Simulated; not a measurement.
A series of calculations on Si$_{2}$H$_{3}$SOBr

**1. Relaxation**

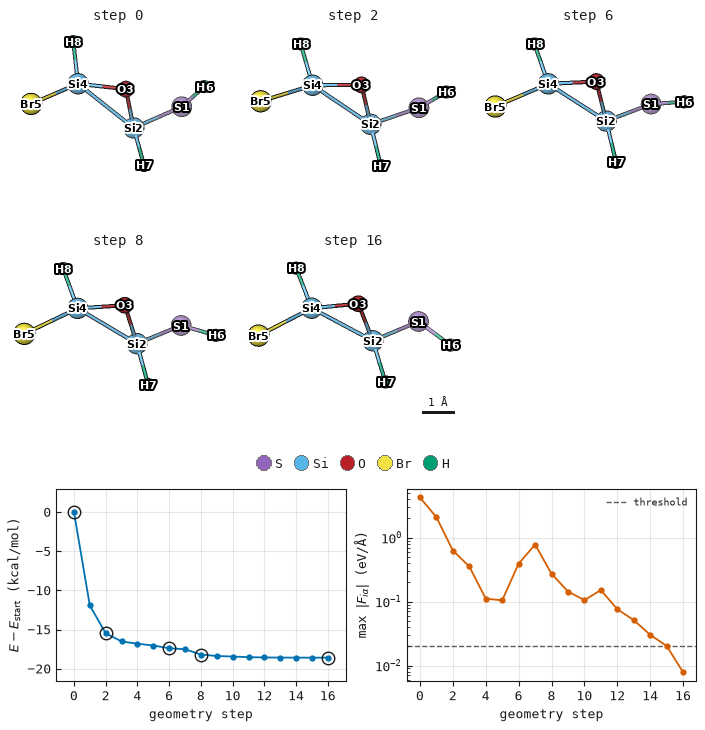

Frames of a relaxation of Si$_{2}$H$_{3}$SOBr, marked on the history of the run. A ball-and-stick model, seen at a tilt.

The run was meant to prepare an end point of a later path (hydrogen shift) calculation, from a guessed geometry; whether the relaxed structure still is that end point isn't judged here.

All numbers below come from an electronic-structure code, RKS B3LYP-D4/def2-SVP. Set-up: no spin polarisation; force threshold 0.02 eV/Å; at most 50 steps.

Q: What happens along the run?

A: The largest move after the best rigid fit is that of H6, 1.17 Å. By element the largest moves are H 1.17 Å, O 0.48 Å, Si 0.44 Å, Br 0.37 Å, S 0.33 Å. Among the contacts that change: Si2–O3 1.601 → 1.726 Å, O3–Si4 1.619 → 1.709 Å, Si4–Br5 2.146 → 2.231 Å, Si2–Si4 2.289 → 2.214 Å. Bond angles that change, for instance: S1–Si2–O3 104.9° → 116.9°, Br5–Si4–H8 118.3° → 107.4°, Si2–O3–Si4 90.6° → 80.2°. Among other motions, torsion angles change about S1–Si2 by about 70°. After 16 geometry steps the energy has fallen by 18.6 kcal/mol. Largest force component: 4.2 eV/Å at the start, 0.0079 eV/Å at the end. From step 0 to 2: H6 moves most (0.28 Å), energy −15.5 kcal/mol. From step 2 to 6: H6 moves most (0.34 Å), energy −1.91 kcal/mol. From step 6 to 8: H6 moves most (0.30 Å), energy −0.80 kcal/mol. From step 8 to 16: H6 moves most (0.33 Å), energy −0.40 kcal/mol.

| step | E − E(0), kcal/mol | largest force component, eV/Å |
| --- | --- | --- |
| 0 | 0.00 | 4.2495 |
| 1 | -11.92 | 2.0894 |
| 2 | -15.48 | 0.6297 |
| 3 | -16.52 | 0.3541 |
| 4 | -16.81 | 0.1114 |
| 5 | -17.04 | 0.1046 |
| 6 | -17.39 | 0.3921 |
| 7 | -17.51 | 0.7798 |
| 8 | -18.19 | 0.2726 |
| 9 | -18.38 | 0.1438 |
| 10 | -18.45 | 0.1054 |
| 11 | -18.53 | 0.1515 |
| 12 | -18.56 | 0.0759 |
| 13 | -18.58 | 0.0514 |
| 14 | -18.59 | 0.0302 |
| 15 | -18.59 | 0.0203 |
| 16 | -18.59 | 0.0079 |

**2. Relaxation**

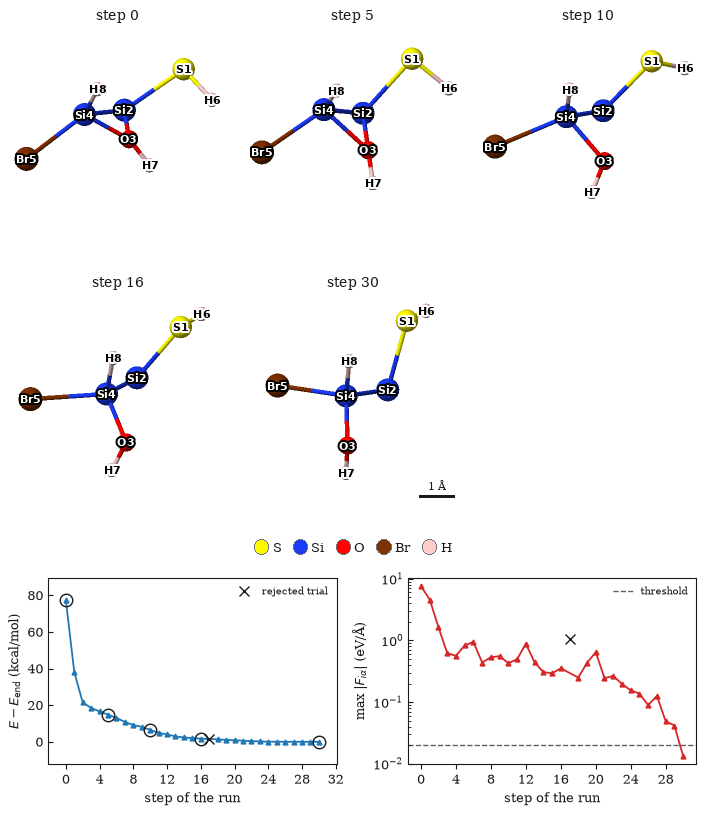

Frames of a relaxation of Si₂H₃SOBr, marked on the history of the run. The picture is a ball-and-stick view, seen at a tilt.

The run was meant to prepare an end point of a later path (hydrogen shift) calculation, from a guessed geometry; whether the relaxed structure still is that end point isn't judged here.

Method: RKS B3LYP-D4/def2-SVP. Settings: no spin polarisation; force threshold 0.02 eV/Å; at most 50 steps.

> What happens along the run?

After 29 accepted moves (30 points after the start) the energy has fallen by 77.3 kcal/mol. The largest force component goes from 7.6 to 0.013 eV/Å. The line search rejected the trial step at point 17 of the run, counted from 0. H6 moves most after the best rigid fit: 2.17 Å. By element the largest moves are H 2.17 Å, O 1.87 Å, Br 1.73 Å, Si 0.92 Å, S 0.68 Å. Among the contacts that change: Si2–O3 1.601 → 3.494 Å, Si2–H7 2.130 → 3.579 Å, Si4–Br5 2.146 → 2.293 Å, Si2–Si4 2.289 → 2.396 Å. Bonds break, among them: Si2–O3 (1.60 → 3.49 Å). Bond angles that change, for instance: Si2–Si4–O3 44.4° → 117.6°, Si4–O3–H7 155.2° → 117.4°, S1–Si2–Si4 118.6° → 91.7°. Among other motions, torsion angles change about S1–Si2 by about 100°. The run took 93 s on 2 threads of Intel(R) Xeon(R) Platinum 8488C (Sapphire Rapids), with other jobs on the host, peak memory 0.31 GiB. From step 0 to 5: H7 moves most (0.74 Å), energy −62.4 kcal/mol. From step 5 to 10: H6 moves most (0.91 Å), energy −8.30 kcal/mol. From step 10 to 16: O3 moves most (0.76 Å), energy −4.86 kcal/mol. From step 16 to 30: Br5 moves most (0.69 Å), energy −1.71 kcal/mol.

```csv
step,"E − E(0), kcal/mol","largest force component, eV/Å",note
0,0.00,7.5758,
1,-39.36,4.5980,
2,-55.80,1.6361,
3,-58.81,0.6232,
4,-60.70,0.5613,
5,-62.43,0.8299,
6,-64.21,0.9455,
7,-66.45,0.4377,
8,-68.12,0.5333,
9,-69.11,0.5554,
10,-70.72,0.4267,
11,-72.40,0.4957,
12,-73.24,0.8830,
13,-74.34,0.4407,
14,-74.92,0.3065,
15,-75.24,0.2925,
16,-75.58,0.3522,
17,-75.55,1.0704,rejected
18,-75.91,0.2500,
19,-76.25,0.4316,
21,-76.71,0.2436,
22,-76.89,0.2655,
23,-77.09,0.1964,
24,-77.19,0.1550,
25,-77.24,0.1372,
26,-77.27,0.0892,
27,-77.27,0.1260,
28,-77.28,0.0489,
29,-77.28,0.0417,
30,-77.29,0.0134,
```

**3. Path**

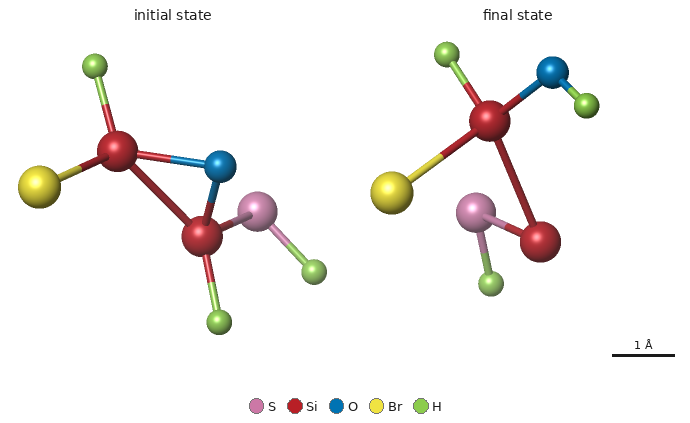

The two relaxed end points of a path for Si₂H₃SOBr. The picture is a ball-and-stick view, seen from a free direction.

All numbers below come from RKS B3LYP-D4/def2-SVP.

Run with 7 movable images; climbing image; force threshold 0.03 eV/Å; iteration limit 60.

Start:
```xyz
8

S    -1.8293   -0.4782    1.6460
Si   -0.4657    0.4404    0.2775
O     1.2014    0.0230    0.4376
Si    0.8701   -0.6857   -1.0822
Br    1.9580    0.2370   -2.7974
H    -2.0513    0.6490    2.3645
H    -0.6979    1.9060    0.2417
H     1.1067   -2.1486   -1.1435
```

End:
```xyz
8

S    -1.9696   -0.9339    1.2287
Si   -1.1017    0.9398    0.6276
O     2.2642    0.5715   -0.2327
Si    0.7787   -0.1674   -0.3627
Br   -0.0683    0.0645   -2.4808
H    -3.1625   -0.4497    1.6600
H     2.2941    1.5311   -0.3357
H     1.0573   -1.6129   -0.1601
```

Question: Predict the minimum-energy path and its barrier.

Answer: Forward barrier 213.4 kJ/mol, backward barrier 178.8 kJ/mol, with image 2 at the top; the reaction energy is +34.6 kJ/mol. Breaking: Si2–H7 (1.48 → 1.60 at the top → 3.58 Å), Si2–O3 (1.73 → 2.29 at the top → 3.49 Å). Forming: O3–H7 (2.68 → 1.44 at the top → 0.97 Å). The band converged in 23 iterations. The largest component of the band force went from 48 to 0.024 eV/Å. The climbing image converged on the top of the path. Its vibrational analysis gives one imaginary mode (1376i cm⁻¹), as a transition state must have.

Energies of the converged images:

```
image  path (Å)  E (kJ/mol)
    0      0.00         0.0
    1      0.91        51.9
    2      1.82       213.4
    3      2.51        90.9
    4      3.21        58.6
    5      3.91        45.0
    6      4.61        40.0
    7      5.30        36.4
    8      6.00        34.6
```

The geometry at the top of the path:

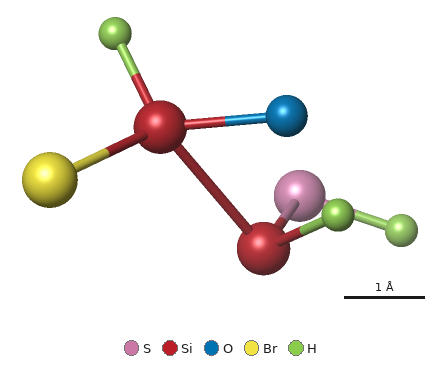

Cost: 7.3 min on 2 threads of Intel(R) Xeon(R) Platinum 8488C (Sapphire Rapids), on a shared host, peak memory 0.32 GiB.
